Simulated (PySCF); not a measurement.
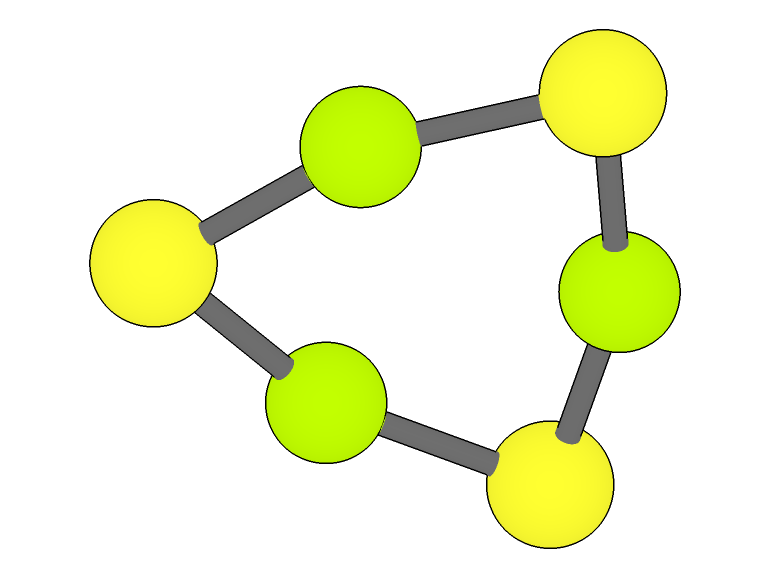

Figure made from data computed with PySCF.

The picture shows a molecular structure as a ball-and-stick model. Colours: beryllium green, sulfur yellow.

### Give the formula.

Be₃S₃, 6 atoms: 3 beryllium and 3 sulfur.

### How many atoms are distinct by symmetry?

2: 3 Be, 3 S.

### Count the bonded pairs by element.

6 Be–S. Sticks follow a distance rule.

Timing: the PBE0-D3(BJ)/def2-SVP geometry optimisation behind this (6 atoms in its input) took 9.7 s of wall time on one thread (processor not recorded).
